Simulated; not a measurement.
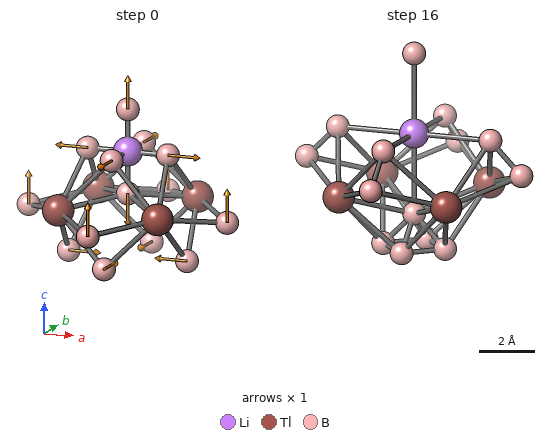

The structure of crystalline LiTl2B6 (a generated structure, set up in Fm-3m) (coarse preliminary run) before (left) and after (right) a relaxation, at one scale. The orange arrows give the displacements (the part carried along by the change of the cell is left out), at their true length.

Style: ball-and-stick. Shown: the atoms within 4.2 Å of the atom that moves most (axes of the conventional cell (4 times the calculation's cell)), slightly off an axis. Lengths and directions refer to the drawn axes.

These are results of DFT PBE, scalar-relativistic, plane waves, PAW, not measurements.

Input
```yaml
crystal:
  lattice:
    - [0.0, 3.92569261, 3.92569261]
    - [3.92569261, 0.0, 3.92569261]
    - [3.92569261, 3.92569261, 0.0]
  atoms:
    - { symbol: Li, position: [0.0, 0.0, 0.0] }
    - { symbol: Tl, position: [0.75, 0.75, 0.75] }
    - { symbol: Tl, position: [0.25, 0.25, 0.25] }
    - { symbol: B, position: [0.79786217, 0.79786217, 0.20213783] }
    - { symbol: B, position: [0.20213783, 0.79786217, 0.20213783] }
    - { symbol: B, position: [0.79786217, 0.20213783, 0.20213783] }
    - { symbol: B, position: [0.20213783, 0.20213783, 0.79786217] }
    - { symbol: B, position: [0.79786217, 0.20213783, 0.79786217] }
    - { symbol: B, position: [0.20213783, 0.79786217, 0.79786217] }
basis:
  ecutwfc: 420
kpoints:
  mp_grid: { grid: [4, 4, 4] }
hamiltonian:
  xc: pbe
scf:
  occupations: { method: gaussian, width: 0.1 }
  lower_state_search: "off"
output:
  forces: true
  stress: true
  eigenvalues: true
relax:
  adjacent_minimum: "off"
  f_tol: 0.04
  max_steps: 70
  cell: { stress_tol: 0.4 }
```

Run as
```bash
dft run input.yaml --threads 1 --pin off --max-ram 2048MiB --backend cpu --events-out ev --progress --plain --runs-dir out
```

What changed between the two?

Answer. The largest moves relative to the cell, 1.30 Å, are those of B4, B5, B6, B7, B8 and B9. B4 goes along −c. Tl and Li stay in place. The drawn cell changes as follows: a = b = c 7.851 → 8.485 Å (+8.1 %); the volume changes by +26.2 %. Some distances before and after: B4–B5 2.244 → 4.267 Å, B4–B5 (another image) 3.307 → 1.732 Å, Li1–B4 1.587 → 3.017 Å, Tl2–B4 2.801 → 3.131 Å. The space group stays Fm-3m (No. 225). The energy falls by 1691 meV per atom in 12 accepted moves (16 points after the start). Largest force component: 2.4 eV/Å at the start, 0.00046 eV/Å at the end. The pressure goes from 11.38 to 0.00 GPa. The line search rejected the trial steps at points 10, 14 of the run, counted from 0. The SCF was repeated twice at an unchanged geometry on a basis and grid sized afresh for the cell, which shifted the energy by 5.7 meV per atom at most. Cost: 59 s on 1 thread of Intel(R) Xeon(R) Platinum 8259CL CPU @ 2.50GHz (Skylake/Cascade Lake) (shared host), peak memory 0.47 GiB.
